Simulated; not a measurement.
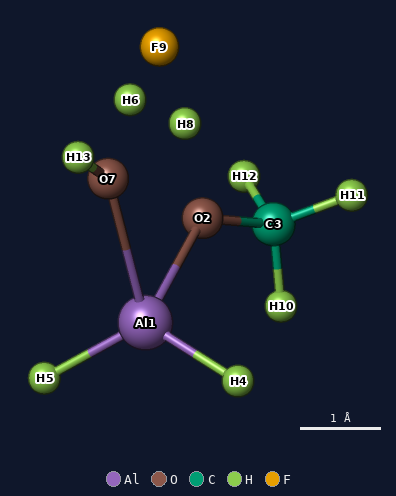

Fig. 1: The structure as given in the input (ball-and-stick view, seen at a tilt; atoms are numbered from 1 in the order of the input). Sticks mark near contacts.

Geometry relaxation of CH$_{8}$AlFO$_{2}$ (part 1 of 2)

System: CH$_{8}$AlFO$_{2}$.
Method: RKS PBE/def2-SVP.

The input holds or restrains some coordinates. It belongs to a series of runs on one base structure; here: pulled along the bonds that form and break, towards end B. Figures and captions count atoms from 1; the log counts them from 0 in places.

## The program's output
```
The last accepted step is kept in [file] (removed where the run ends without a failure and the disk answers)
Engine: dft, x86_64-unknown-linux-gnu
Functional definition: PBE
  parameter kappa = 0.804
  parameter beta = 0.06672455060314922
  exchange = pbe_x(kappa = kappa, mu = beta*pi^2/3)
  correlation = pbe_c(beta = beta)
1249 factors; their error is unknown
mean field evaluation 1: about -14545.0377 eV, gradient 7.4e1 eV
mean field evaluation 2: about -14512.5715 eV, gradient 1.5e2 eV
mean field evaluation 4: about -14555.5126 eV, gradient 1.0e1 eV
mean field evaluation 8: about -14555.6755 eV, gradient 2.6e-1 eV
mean field evaluation 16: about -14555.6212 eV, gradient 4.7e-5 eV
mean field -14555.62117691 eV, -534.9092120970 hartree, gradient 4.7e-5 eV, S^2 0.000000; 0 other end points of the search recorded, 0 dependent functions left out
the calculation of the forces begins
reference -14555.62121998 eV, -534.9092136799 hartree; 26, 26 occupied and 88, 88 virtual orbitals, 1249 factors
relax step   1: F+E_penalty+E_count = -14555.62117691 eV  Δ(F+E_penalty+E_count) = +0.000e0 eV  max|allowed force component| = 2.860e0 eV/Å  E_restraint = 48.39881811 eV  max|allowed force component, restraints' pulls added| = 3.615e1 eV/Å  Δτ_max = 0.0000 Å  (27 SCF iters, accepted)
  distance Al 0 - O 6 = 2.1767 Å
  distance H 5 - F 8 = 1.2021 Å
  distance H 7 - O 1 = 1.2712 Å
  distance Al 0 - O 1 = 2.1773 Å
  distance H 5 - O 6 = 1.2711 Å
  distance H 7 - F 8 = 1.2029 Å
these checks for a lower state are left out or cut short: starts, cluster_reference, orbital_swaps, neighbouring_geometries, increment
1249 factors; their error is unknown
mean field -14555.30878352 eV, -534.8977318516 hartree, gradient 7.2e-6 eV, S^2 0.000000; 0 other end points of the search recorded, 0 dependent functions left out
[... from here on the field's lines of each further geometry are left out, up to the last ...]
relax step   2: F+E_penalty+E_count = -14555.30878352 eV  Δ(F+E_penalty+E_count) = +3.124e-1 eV  max|allowed force component| = 3.850e0 eV/Å  E_restraint = 21.67251672 eV  max|allowed force component, restraints' pulls added| = 2.388e1 eV/Å  Δτ_max = 0.1983 Å  (35 SCF iters, accepted)
relax step   3: F+E_penalty+E_count = -14554.48451125 eV  Δ(F+E_penalty+E_count) = +8.243e-1 eV  max|allowed force component| = 6.154e0 eV/Å  E_restraint = 5.61886722 eV  max|allowed force component, restraints' pulls added| = 9.214e0 eV/Å  Δτ_max = 0.1949 Å  (34 SCF iters, accepted)
relax step   4: F+E_penalty+E_count = -14554.66871092 eV  Δ(F+E_penalty+E_count) = -1.842e-1 eV  max|allowed force component| = 4.155e0 eV/Å  E_restraint = 1.02814742 eV  max|allowed force component, restraints' pulls added| = 3.759e0 eV/Å  Δτ_max = 0.1980 Å  (29 SCF iters, accepted)
relax step   5: F+E_penalty+E_count = -14554.97877350 eV  Δ(F+E_penalty+E_count) = -3.101e-1 eV  max|allowed force component| = 1.603e0 eV/Å  E_restraint = 0.15386116 eV  max|allowed force component, restraints' pulls added| = 1.253e0 eV/Å  Δτ_max = 0.1944 Å  (30 SCF iters, accepted)
relax step   6: F+E_penalty+E_count = -14555.12019847 eV  Δ(F+E_penalty+E_count) = -1.414e-1 eV  max|allowed force component| = 1.519e0 eV/Å  E_restraint = 0.11360880 eV  max|allowed force component, restraints' pulls added| = 7.840e-1 eV/Å  Δτ_max = 0.2000 Å  (34 SCF iters, accepted)
relax step   7: F+E_penalty+E_count = -14555.17843671 eV  Δ(F+E_penalty+E_count) = -5.824e-2 eV  max|allowed force component| = 1.602e0 eV/Å  E_restraint = 0.13527273 eV  max|allowed force component, restraints' pulls added| = 2.314e0 eV/Å  Δτ_max = 0.1949 Å  (30 SCF iters, accepted)
relax step   8: F+E_penalty+E_count = -14555.27849725 eV  Δ(F+E_penalty+E_count) = -1.001e-1 eV  max|allowed force component| = 1.735e0 eV/Å  E_restraint = 0.07908179 eV  max|allowed force component, restraints' pulls added| = 8.880e-1 eV/Å  Δτ_max = 0.2000 Å  (35 SCF iters, accepted)
relax step   9: F+E_penalty+E_count = -14555.35930854 eV  Δ(F+E_penalty+E_count) = -8.081e-2 eV  max|allowed force component| = 1.512e0 eV/Å  E_restraint = 0.07583971 eV  max|allowed force component, restraints' pulls added| = 6.414e-1 eV/Å  Δτ_max = 0.2000 Å  (35 SCF iters, accepted)
relax step  10: F+E_penalty+E_count = -14555.37823990 eV  Δ(F+E_penalty+E_count) = -1.893e-2 eV  max|allowed force component| = 1.495e0 eV/Å  E_restraint = 0.06837095 eV  max|allowed force component, restraints' pulls added| = 3.718e-1 eV/Å  Δτ_max = 0.1864 Å  (28 SCF iters, accepted)
relax step  11: F+E_penalty+E_count = -14555.39893920 eV  Δ(F+E_penalty+E_count) = -2.070e-2 eV  max|allowed force component| = 1.136e0 eV/Å  E_restraint = 0.09456800 eV  max|allowed force component, restraints' pulls added| = 1.879e0 eV/Å  Δτ_max = 0.1443 Å  (29 SCF iters, rejected (line search))
relax step  12: F+E_penalty+E_count = -14555.40251681 eV  Δ(F+E_penalty+E_count) = -2.428e-2 eV  max|allowed force component| = 1.489e0 eV/Å  E_restraint = 0.06782054 eV  max|allowed force component, restraints' pulls added| = 2.238e-1 eV/Å  Δτ_max = 0.0701 Å  (29 SCF iters, accepted)
relax step  13: F+E_penalty+E_count = -14555.40508703 eV  Δ(F+E_penalty+E_count) = -2.570e-3 eV  max|allowed force component| = 1.512e0 eV/Å  E_restraint = 0.06686596 eV  max|allowed force component, restraints' pulls added| = 1.671e-1 eV/Å  Δτ_max = 0.0386 Å  (30 SCF iters, accepted)
relax step  14: F+E_penalty+E_count = -14555.40251614 eV  Δ(F+E_penalty+E_count) = +2.571e-3 eV  max|allowed force component| = 1.473e0 eV/Å  E_restraint = 0.05914569 eV  max|allowed force component, restraints' pulls added| = 4.145e-1 eV/Å  Δτ_max = 0.1464 Å  (28 SCF iters, accepted)
relax step  15: F+E_penalty+E_count = -14555.40901904 eV  Δ(F+E_penalty+E_count) = -6.503e-3 eV  max|allowed force component| = 1.487e0 eV/Å  E_restraint = 0.06064824 eV  max|allowed force component, restraints' pulls added| = 2.425e-1 eV/Å  Δτ_max = 0.0543 Å  (30 SCF iters, accepted)
relax step  16: F+E_penalty+E_count = -14555.41897203 eV  Δ(F+E_penalty+E_count) = -9.953e-3 eV  max|allowed force component| = 1.233e0 eV/Å  E_restraint = 0.06852796 eV  max|allowed force component, restraints' pulls added| = 3.915e-1 eV/Å  Δτ_max = 0.1076 Å  (28 SCF iters, accepted)
relax step  17: F+E_penalty+E_count = -14555.42789110 eV  Δ(F+E_penalty+E_count) = -8.919e-3 eV  max|allowed force component| = 1.289e0 eV/Å  E_restraint = 0.07808317 eV  max|allowed force component, restraints' pulls added| = 8.261e-1 eV/Å  Δτ_max = 0.0986 Å  (29 SCF iters, rejected (line search))
relax step  18: F+E_penalty+E_count = -14555.42226255 eV  Δ(F+E_penalty+E_count) = -3.291e-3 eV  max|allowed force component| = 1.297e0 eV/Å  E_restraint = 0.06728058 eV  max|allowed force component, restraints' pulls added| = 2.081e-1 eV/Å  Δτ_max = 0.0493 Å  (29 SCF iters, accepted)
the calculation of the forces begins
reference -14555.42310664 eV, -534.9019331491 hartree; 26, 26 occupied and 88, 88 virtual orbitals, 1249 factors
relax step  19: F+E_penalty+E_count = -14555.42306333 eV  Δ(F+E_penalty+E_count) = -8.008e-4 eV  max|allowed force component| = 1.408e0 eV/Å  E_restraint = 0.06447728 eV  max|allowed force component, restraints' pulls added| = 4.476e-2 eV/Å  Δτ_max = 0.1000 Å  (28 SCF iters, accepted)
  distance Al 0 - O 6 = 1.8240 Å
  distance H 5 - F 8 = 0.9205 Å
  distance H 7 - O 1 = 0.9746 Å
  distance Al 0 - O 1 = 3.1542 Å
  distance H 5 - O 6 = 2.2554 Å
  distance H 7 - F 8 = 2.1725 Å
1249 factors; their error is unknown
mean field evaluation 160: about -14555.4758 eV, gradient 1.6e-1 eV
```

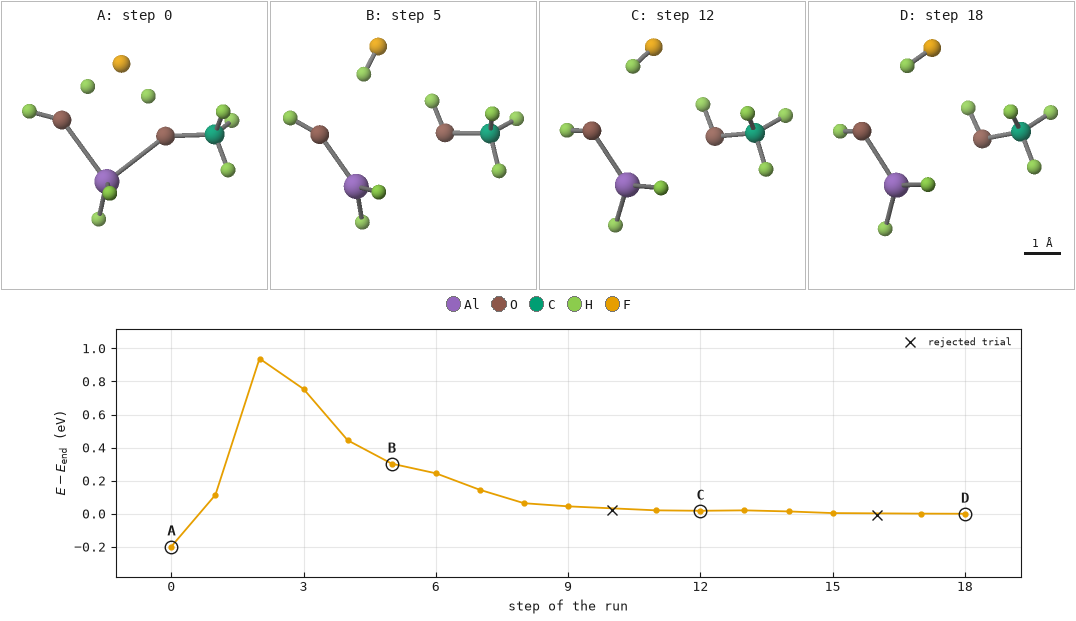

Fig. 2: Frames of the restrained relaxation (ball-and-stick view, seen at a tilt) above the curves, on which the letters mark them (the first geometry is step 0 here and step 1 in the log).

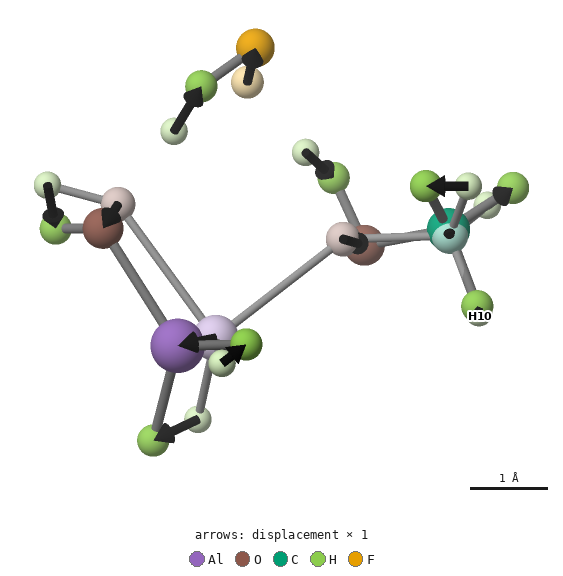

Fig. 3: Start (faint) and end (solid) with the displacements as black arrows, at true length (ball-and-stick view, seen at a tilt). The two geometries are laid on each other by the best rigid fit. The atom that moves furthest after the best rigid fit is H6 (0.84 Å). By element the largest moves are H 0.84 Å, O 0.83 Å, F 0.69 Å, Al 0.53 Å, C 0.12 Å. Distances before and after: Al1–O2 2.177 → 3.154 Å, Al1–O7 2.177 → 1.824 Å, O2–H8 1.271 → 0.975 Å, H6–F9 1.202 → 0.920 Å. New bonds form: H6–F9 (1.20 → 0.92 Å), O2–H8 (1.27 → 0.97 Å). Bonds break: Al1–O2 (2.18 → 3.15 Å). Among the angles that change: Al1–O7–H13 139.8° → 115.8°, H5–Al1–O7 111.0° → 117.5°, H4–Al1–H5 123.2° → 128.3°. Over 18 geometry steps the energy rises by 0.198 eV. Largest force component: 2.9 eV/Å at the start, 1.4 eV/Å at the end. The line search rejected the trial steps at points 10, 16 (counted from 0) and went back. (Atoms are counted from 1 in the order of the input.)

```
mean field -14555.42306333 eV, -534.9019315573 hartree, gradient 1.8e-5 eV, S^2 0.000000; 1 other end points of the search recorded, 0 dependent functions left out
the calculation of the forces begins
reference -14555.42310664 eV, -534.9019331491 hartree; 26, 26 occupied and 88, 88 virtual orbitals, 1249 factors
Total energy: -14555.42310664 eV, -534.9019331491 hartree
Atom 0 at    -1.814186     1.047193     0.281826 Å, force     0.967767    -0.194691     1.111254 eV/Å
Atom 1 at     0.989266     0.279550    -0.943012 Å, force    -0.498299     0.153775     0.059472 eV/Å
Atom 2 at     0.918350    -0.991326    -1.577360 Å, force     0.012668    -0.016400     0.044761 eV/Å
Atom 3 at    -2.372422    -0.335648    -0.269635 Å, force     0.006001     0.000322     0.008900 eV/Å
Atom 4 at    -2.006970     2.505206    -0.333084 Å, force    -0.005684     0.001637    -0.012688 eV/Å
Atom 5 at     0.643413    -0.482958     2.096360 Å, force    -1.407949     0.764616     0.332942 eV/Å
Atom 6 at    -1.111397     0.927351     1.960694 Å, force    -0.183557    -0.194418    -1.263481 eV/Å
Atom 7 at     1.463568     0.142996    -0.102579 Å, force     0.058962    -0.120069     0.320709 eV/Å
Atom 8 at     1.443611    -0.851059     1.829056 Å, force     1.059000    -0.390727    -0.570635 eV/Å
Atom 9 at     0.249147    -0.898626    -2.455408 Å, force     0.000843     0.006674     0.002749 eV/Å
Atom 10 at     0.507181    -1.780203    -0.907442 Å, force     0.000078    -0.005018    -0.015628 eV/Å
Atom 11 at     1.916215    -1.330022    -1.941031 Å, force    -0.004857     0.000262    -0.008132 eV/Å
Atom 12 at    -0.825776     1.767547     2.361615 Å, force    -0.004971    -0.005966    -0.010222 eV/Å
Dipole moment:    -0.047089     0.113325     0.080156 e Å
```

## Trajectory as extended XYZ (Å, eV, eV/Å), 17 of the 19 frames kept, from step=1 to step=19
```
13
Properties=species:S:1:pos:R:3:forces:R:3 step=1 energy=-14555.62118
Al   -1.4341    0.8851   -0.0580    2.7289  -1.2454   1.7181
O     0.3917   -0.1699   -0.6001   -0.6031   1.2963   2.5384
C     0.8269   -1.0080   -1.6347   -0.3968   0.2323   0.3157
H    -2.6479   -0.0357   -0.2071   -0.6386  -0.6634  -0.0107
H    -1.3875    2.3060   -0.6214    0.1849   0.8696  -0.2549
H     0.4687    0.2927    1.9698   -1.1263   0.4672  -0.2338
O    -0.6823    0.8319    1.9841    1.4330  -1.1673  -2.8602
H     1.0917   -0.2876    0.4544   -0.9445   0.2607  -0.8812
F     1.4744   -0.2481    1.5941   -0.4545   0.1837  -0.2193
H     0.2450   -0.8122   -2.5366   -0.2518   0.0314  -0.6278
H     0.6981   -2.0582   -1.3564    0.0072  -0.7249  -0.0159
H     1.8833   -0.8159   -1.8446    0.5860   0.0199  -0.2424
H    -0.9280    1.1199    2.8565   -0.5245   0.4400   0.7740
13
Properties=species:S:1:pos:R:3:forces:R:3 step=2 energy=-14555.30878
Al   -1.5677    0.9750    0.0577    2.4720  -0.8281   2.7184
O     0.5292   -0.2263   -0.6136   -2.0994   3.0525   3.8499
C     0.8429   -1.0285   -1.6541    0.8904  -0.8636  -0.2544
H    -2.6638   -0.0461   -0.2062   -0.6998  -0.7628  -0.1666
H    -1.3878    2.3240   -0.6249    0.1829   0.8926  -0.4198
H     0.6101    0.2252    1.9622    0.1696  -0.1490  -0.3278
O    -0.8237    0.8894    1.9285    0.6278  -0.6572  -2.2642
H     1.0539   -0.2977    0.3160   -0.4290  -0.3211  -1.6706
F     1.5169   -0.2412    1.7333   -1.1814   0.5960   0.1865
H     0.2418   -0.8107   -2.5427   -0.2866   0.1704  -0.3360
H     0.6998   -2.0708   -1.3591    0.0629  -0.9528  -0.3244
H     1.8946   -0.8215   -1.8544    0.8108  -0.4408  -0.8458
H    -0.9461    1.1293    2.8574   -0.5201   0.2640  -0.1452
13
Properties=species:S:1:pos:R:3:forces:R:3 step=3 energy=-14554.48451
Al   -1.7026    1.0623    0.1680    1.9712  -0.4864   2.4428
O     0.6249   -0.2549   -0.6404   -6.1536   4.6794  -1.9506
C     0.8627   -1.0487   -1.6681    1.3334  -1.5096  -1.0911
H    -2.6741   -0.0588   -0.2115   -0.6101  -0.6280  -0.1907
H    -1.3844    2.3361   -0.6335    0.0844   0.6841  -0.3473
H     0.7774    0.1521    1.9933   -4.9659   2.4120   0.5531
O    -0.9858    0.9584    1.8825    0.0509  -0.1658  -1.0505
H     1.0273   -0.3213    0.1453    3.3741  -1.1694   5.0588
F     1.5585   -0.2283    1.9005    4.4830  -2.2100  -0.6261
H     0.2393   -0.8083   -2.5436   -0.1646   0.1262  -0.1164
H     0.7014   -2.0873   -1.3667    0.0854  -1.0180  -0.4487
H     1.9101   -0.8339   -1.8739    0.9732  -0.7919  -1.2748
H    -0.9547    1.1327    2.8482   -0.4612   0.0774  -0.9585
13
Properties=species:S:1:pos:R:3:forces:R:3 step=4 energy=-14554.66871
Al   -1.8405    1.1468    0.2410    1.8104  -0.5794   1.5395
O     0.6448   -0.2383   -0.7179   -3.6505   4.1546   1.8299
C     0.8866   -1.0769   -1.7118    1.1402  -1.3820  -0.9398
H    -2.6943   -0.0730   -0.2159   -0.4861  -0.2627  -0.0530
H    -1.3870    2.3560   -0.6411   -0.1285   0.4546  -0.1056
H     0.8477    0.1257    2.0312   -2.4037   1.1158  -0.0044
O    -1.1033    1.0114    1.8818    0.0175  -0.1616  -1.0072
H     1.0643   -0.3434    0.1153    1.3809  -0.8120   1.4522
F     1.6724   -0.2502    2.0610    1.8640  -0.9179  -0.2028
H     0.2396   -0.8162   -2.5629   -0.0388  -0.1054  -0.3448
H     0.7051   -2.1142   -1.3882    0.1222  -0.7583  -0.4777
H     1.9394   -0.8695   -1.9270    0.7898  -0.9103  -1.2601
H    -0.9748    1.1418    2.8345   -0.4175   0.1648  -0.4261
```

Timing: the PBE/def2-SVP relaxation behind this (13 atoms in its input) took 17 s on 2 threads of AMD EPYC 9R45 (Zen 5), with a peak memory of 0.17 GiB. Command: `dft run input.yaml --threads 2 --pin off --max-ram 3072MiB --backend cpu --events-out ev --progress --plain --runs-dir out`. The host was shared, so the time is rough. The program was a development build.
